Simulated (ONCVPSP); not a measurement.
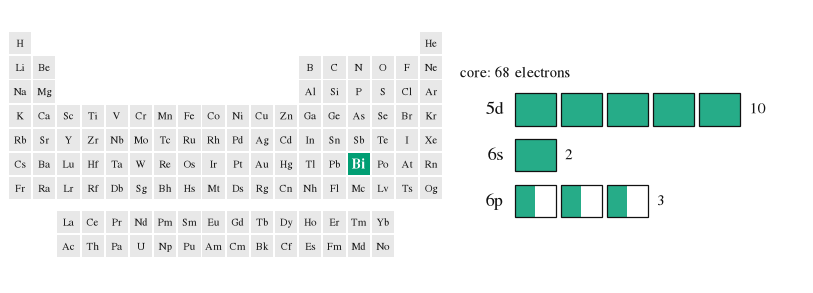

Figure 1. Left, the place of bismuth in the periodic table; right, the valence shells of the reference configuration: a box for each of the 2l + 1 orbitals, shaded by the share of the shell that is filled, with the electron count at the right.

Pseudopotential generation for Bi

Bismuth (Bi, Z = 83), core [Xe] 4f14, reference valence 5d10 6s2 6p3, valence charge 15. Level asked for: ONCV potential, PBEsol, scalar-relativistic, made with ONCVPSP 4.0.1.

## The input
```
# ATOM AND REFERENCE CONFIGURATION
# atsym  z   nc   nv     iexc    psfile
  Bi 83.00   12    3  -116133      upf
#
#   n    l    f
    1    0    2.00
    2    0    2.00
    2    1    6.00
    3    0    2.00
    3    1    6.00
    3    2   10.00
    4    0    2.00
    4    1    6.00
    4    2   10.00
    4    3   14.00
    5    0    2.00
    5    1    6.00
    5    2   10.00
    6    0    2.00
    6    1    3.00
#
# PSEUDOPOTENTIAL AND OPTIMIZATION
# lmax
    3
#
#   l,   rc,      ep,       ncon, nbas, qcut
    0    1.90    0.00    4    8    3.80
    1    2.25    0.00    5    9    3.20
    2    1.25    0.00    3    6    9.10
    3    1.95    0.03    5    8    6.30
#
# LOCAL POTENTIAL
# lloc, lpopt,  rc(5),   dvloc0
    4    5    1.15    0.00
#
# VANDERBILT-KLEINMAN-BYLANDER PROJECTORs
# l, nproj, debl
    0    2    1.50
    1    2    2.30
    2    2    1.30
    3    3    0.90
#
# MODEL CORE CHARGE
# icmod, fcfact, rcfact
    1    0.15    0.00
#
# LOG DERIVATIVE ANALYSIS
# epsh1, epsh2, depsh
   -2.00    5.00    0.02
#
# OUTPUT GRID
# rlmax, drl
    6.00    0.01
#
# TEST CONFIGURATIONS
# ncnf
    4
# nvcnf
#   n    l    f
    3
    5    2   10.00
    6    0    2.00
    6    1    2.00
#
    3
    5    2   10.00
    6    0    2.00
    6    1    1.00
#
    3
    5    2   10.00
    6    0    2.00
    6    1    0.00
#
    3
    5    2   10.00
    6    0    1.00
    6    1    3.00
#
```

Hardware: 1 CPU thread, shared host.

Run as:
```bash
oncvpsp.x < Bi.dat > Bi.out
```

## Log (extracts)
```
ONCVPSP  (Optimized Norm-Conservinng Vanderbilt PSeudopotential)
scalar-relativistic version 4.0.1

#   n    l    f        energy (Ha)
    1    0    2.00    -3.3316169E+03
    2    0    2.00    -5.9860588E+02
    2    1    6.00    -5.1199663E+02
    3    0    2.00    -1.4448936E+02
    3    1    6.00    -1.1975415E+02
    3    2   10.00    -9.4935187E+01
    4    0    2.00    -3.3150641E+01
    4    1    6.00    -2.5047887E+01
    4    2   10.00    -1.5797426E+01
    4    3   14.00    -5.6091664E+00
    5    0    2.00    -5.7992959E+00
    5    1    6.00    -3.5214776E+00
    5    2   10.00    -9.9446103E-01
    6    0    2.00    -5.3415913E-01
    6    1    3.00    -1.6895582E-01

Reference configufation results
  iterations    22
  all-electron total energy (Ha)   -2.15250694D+04

Begin loop to  construct optimized pseudo wave functions
and semi-local pseudopoentials for all angular momenta

   Wellstate for l =  0  n =  7
     eigenvalue =   0.9658
     asymptotic potential =   1.4658
     half-point radius =  3.2699

Calculating optimized projector #   1

 for l=   0

    Fraction of norm inside rc  0.391259
    Optimizing pswf for qcut=   3.80 a_B^-1,  ecut=   7.24 Ha
    Residual kinetic energy error=  9.14D-04 Ha
 ERROR pspot:  first pseudo wave function has node,          program will stop
 ERROR pspot: try changing psp parameters for this l
```

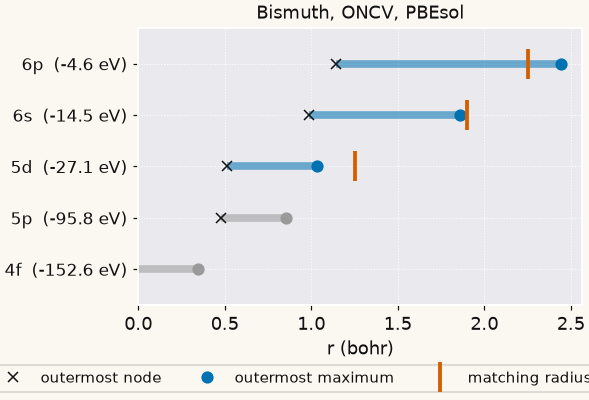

Figure 2. Outer shells of the all-electron reference atom: each bar runs from the outermost node (or the nucleus) to the outermost maximum of u(r); the tick is the radius chosen for the pseudo-wave. Shells without a tick have no pseudo-wave of their own. Levels, nodes and maxima are from ld1.x, scalar-relativistic.

- Radii against the shells: 5d: 1.25 bohr, outside the maximum; 6s: 1.90 bohr, outside the maximum; 6p: 2.25 bohr, between node and maximum.

## Outcome

| quantity | value |
| --- | --- |
| outcome | ended with an error |

## What went wrong

The generator stopped with the message “ERROR pspot: first pseudo wave function has node, program will stop”. In words: the optimised pseudo-wave of the first projector has a node, so the radial equation cannot be inverted for a potential. It was at work on the s channel when it stopped.

The ONCVPSP run behind this lasted 0.28 s of wall time on one thread (processor not recorded).
